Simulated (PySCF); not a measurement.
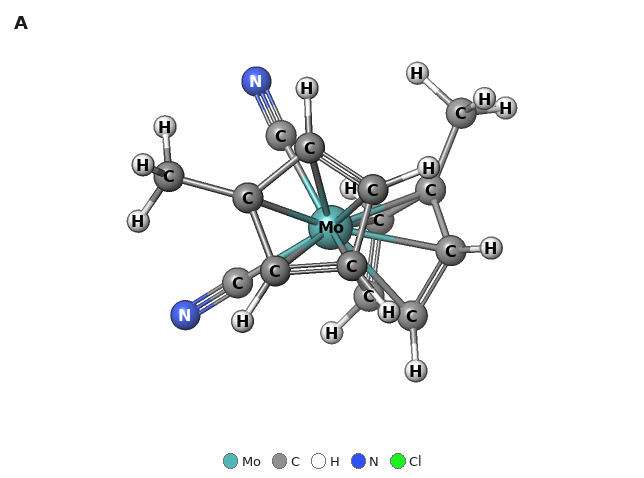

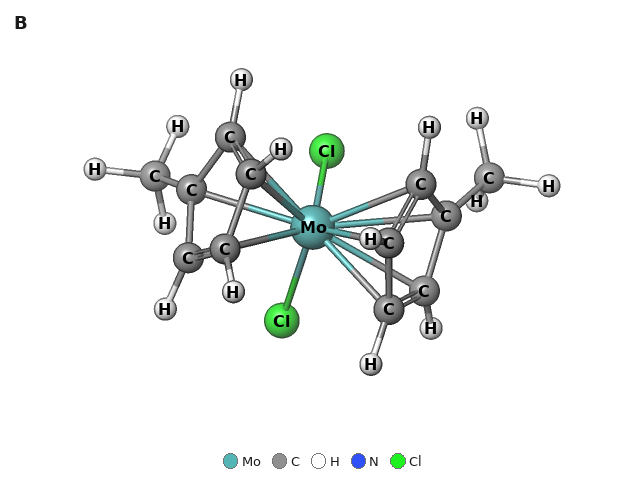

Two related species, optimised with PBE0-D3(BJ)/def2-SVP; properties computed with PySCF 2.14.0. Both: charge 0, singlet.

> What are A and B?

A is Mo(C5H4Me)2(CN)2, B is Mo(C5H4Me)2Cl2.

Compare them. With PBE0/def2-SVPD, core potentials on Mo: dipole moment (D), HOMO–LUMO gap (eV), HOMO energy (Kohn–Sham orbital) (eV), lowest vertical singlet excitation (eV), mean static polarisability (bohr³). With PBE0-D3(BJ)/def2-SVP: mean Mo–C length (Å).

```json
{"quantity": "dipole moment (D)", "A": "9.57", "B": "6.61"}
{"quantity": "HOMO–LUMO gap (eV)", "A": "4.41", "B": "3.92"}
{"quantity": "HOMO energy (Kohn–Sham orbital) (eV)", "A": "−5.93", "B": "−5.34"}
{"quantity": "lowest vertical singlet excitation (eV)", "A": "2.71", "B": "2.05"}
{"quantity": "mean static polarisability (bohr³)", "A": "188.0", "B": "190.7"}
{"quantity": "mean Mo–C length (Å)", "A": "2.270", "B": "2.312"}
```

Each is one conformer, and no frequency run is at hand to confirm it as a minimum.

Wall time of the runs with 29 to 31 atoms in the input: TDDFT PBE0/def2-SVPD (2 runs), 2.6 to 4.2 min each; PBE0-D3(BJ)/def2-SVP geometry optimisation (2 runs), 13 to 16 min each. They ran on 2 threads of AMD EPYC 7R43 or AMD EPYC 9R45. This isn't a like-for-like benchmark. The hosts were shared with other jobs, which can slow a run.
